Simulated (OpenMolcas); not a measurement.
# quartet SiH, step by step

Wanted: the energy (UHF/cc-pVDZ), then the energy (CASSCF(3,3)/cc-pVDZ), then a single-point energy (CASPT2(3,3)/cc-pVDZ), then the energy (SC-NEVPT2(3,3)/cc-pVDZ), then a single-point energy (MRCI(3,3)/cc-pVDZ) of quartet SiH. 

The calculation is run with OpenMolcas 26.06.

## (1) The system as given

The species is SiH (2 atoms), meant as a quartet with charge 0. SMILES of the parent species: `[SiH]`. The shape is that of a PBE0-D4/def2-TZVP optimisation. That shape belongs to the parent species and isn't relaxed for this state.

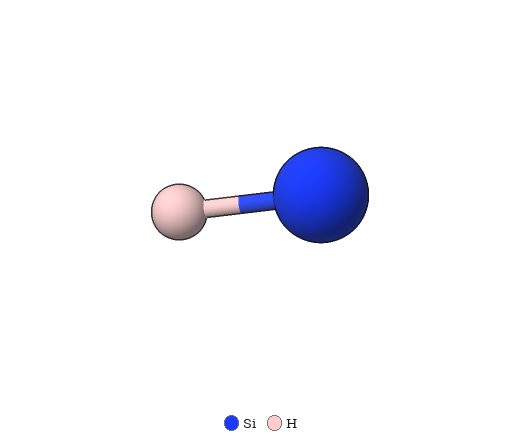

The structure, seen from a chosen angle (silicon blue, hydrogen pink).

## (2) A single-point energy at UHF/cc-pVDZ (run 1)

Input file mol.xyz:

```xyz
2

Si     0.000000     0.000000    -0.007580
H      0.000000     0.000000     1.524140
```

Input file step1.input:

```
* HSi Hartree-Fock

&GATEWAY
  BasLib
  $CurrDir
  Coord
  mol.xyz
  Basis
  cc-pVDZ
  Group
  NoSym

&SEWARD

&SCF
  UHF
  Spin
  4
  Scramble
  0.25
  PrOrbitals
  1 1
```

The basis set cc-pVDZ is read from a file made from the Basis Set Exchange's data (not shown).

Started as:

```bash
export MOLCAS_MEM=1860
pymolcas step1.input > step1.log
```

Output, cut to the lines that bear on the results:

```text
--- Start Module: gateway ---
[...]
--- Stop Module: gateway /rc=_RC_ALL_IS_WELL_ ---
--- Start Module: seward ---
[...]
      Basis functions           23
--- Stop Module: seward /rc=_RC_ALL_IS_WELL_ ---
--- Start Module: scf ---
[...]
       Convergence after  15 Iterations
[...]
::    Total SCF energy                               -289.3935634757
[...]
      Total spin, S                                     1.5007003516
[...]
      Total electronic charge=   15.000000
      Total            charge=   -0.000000
[...]
      Dipole Moment (debye):
      Origin of the operator (angstrom)=    0.0000    0.0000    0.0457
                   X= -5.7350E-09               Y= -1.6212E-07               Z= -3.3671E-01           Total=  3.3671E-01
      Quadrupole Moment (debye*angstrom):
[...]
--- Stop Module: scf /rc=_RC_ALL_IS_WELL_ ---
[...]
```

Wall time 1.8 s (1 thread of Arm Neoverse V2, shared host); peak memory 0.37 GiB.

## (3) A single-point energy at CASSCF(3,3)/cc-pVDZ (run 2)

mol.xyz is that of step 2.

Input file step2.input:

```
&gateway
 baslib
 $CurrDir
 coord
 mol.xyz
 basis
 cc-pVDZ
 group
 NoSym

&seward

&rasscf
 fileorb
 $CurrDir/step1.UnaOrb
 spin
 4
 nactel
 3 0 0
 inactive
 6
 ras2
 3
 orblisting
 Nothing
```

The basis set cc-pVDZ is read from a file made from the Basis Set Exchange's data (not shown).

Started as:

```bash
export MOLCAS_MEM=1860
pymolcas step2.input > step2.log
```

Output, cut to the lines that bear on the results:

```text
--- Start Module: gateway ---
[...]
--- Stop Module: gateway /rc=_RC_ALL_IS_WELL_ ---
--- Start Module: seward ---
[...]
      Basis functions           23
--- Stop Module: seward /rc=_RC_ALL_IS_WELL_ ---
--- Start Module: rasscf ---
[...]
      Number of active orbitals                  3
[...]
      Spin quantum number                      1.5
[...]
      Active orbitals                            3
[...]
      Number of CSFs                             1
[...]
      Number of root(s) required                 1
[...]
      Convergence after  8 iterations
[...]
      printout of CI-coefficients larger than  0.05 for root  1
      energy=    -289.392507
      conf/sym  111     Coeff  Weight
             1  uuu   1.00000 1.00000
      Natural orbitals and occupation numbers for root  1
      sym 1:   1.000000   1.000000   1.000000
      ************************************************************************************************************************
      *                                                    Final results                                                     *
[...]
::    RASSCF root number  1 Total energy:   -289.39250688
[...]
      Total electronic charge=   15.000000
      Total            charge=   -0.000000
[...]
      Dipole Moment (debye):
      Origin of the operator (angstrom)=    0.0000    0.0000    0.0457
                   X=  3.3818E-08               Y=  1.0297E-07               Z= -3.4722E-01           Total=  3.4722E-01
      Quadrupole Moment (debye*angstrom):
[...]
--- Stop Module: rasscf /rc=_RC_ALL_IS_WELL_ ---
[...]
```

It took 1.6 s on 1 thread of Arm Neoverse V2, shared host; peak memory 0.37 GiB.

## (4) A single-point energy at CASPT2(3,3)/cc-pVDZ (run 3)

mol.xyz is that of step 3.

Input file step3.inp:

```
&gateway
baslib=$CurrDir
coord=mol.xyz
basis=cc-pVDZ
group=NoSym
&seward
&rasscf
fileorb=$CurrDir/step2.RasOrb
spin=4
nactel=3 0 0
inactive=6
ras2=3
orblisting=Nothing
&caspt2
imaginary=0.1
frozen=5
```

The basis set cc-pVDZ is read from a file made from the Basis Set Exchange's data (not shown).

Started as:

```bash
export MOLCAS_MEM=1860
pymolcas step3.inp > step3.log
```

Output, cut to the lines that bear on the results:

```text
--- Start Module: gateway ---
[...]
--- Stop Module: gateway /rc=_RC_ALL_IS_WELL_ ---
[...]
      Basis functions           23
[...]
--- Start Module: rasscf ---
[...]
      Number of active orbitals                  3
[...]
      Spin quantum number                      1.5
[...]
      Active orbitals                            3
[...]
      Number of CSFs                             1
[...]
      Number of root(s) required                 1
[...]
      Convergence after  4 iterations
[...]
      printout of CI-coefficients larger than  0.05 for root  1
      energy=    -289.392507
      conf/sym  111     Coeff  Weight
             1  uuu   1.00000 1.00000
      Natural orbitals and occupation numbers for root  1
      sym 1:   1.000000   1.000000   1.000000
      ************************************************************************************************************************
      *                                                    Final results                                                     *
[...]
::    RASSCF root number  1 Total energy:   -289.39250688
[...]
      Total electronic charge=   15.000000
      Total            charge=   -0.000000
[...]
      Dipole Moment (debye):
      Origin of the operator (angstrom)=    0.0000    0.0000    0.0457
                   X=  4.1715E-09               Y=  6.2471E-09               Z= -3.4724E-01           Total=  3.4724E-01
      Quadrupole Moment (debye*angstrom):
[...]
--- Stop Module: rasscf /rc=_RC_ALL_IS_WELL_ ---
--- Start Module: caspt2 ---
[...]
 ###    WARNING: User changed nr of frozen orbitals.                         ###
 ###############################################################################
[...]
      E2 (Variational):          -0.0511579687
      Total energy:            -289.4436648477
[...]
      Reference weight:           0.97252
[...]
::    CASPT2 Root  1     Total energy:   -289.44366485
[...]
--- Stop Module: caspt2 /rc=_RC_ALL_IS_WELL_ ---
[...]
```

Wall time 1.7 s (1 thread of Arm Neoverse V2, shared host); peak memory 0.37 GiB.

(Continued in part 2 of 2.)
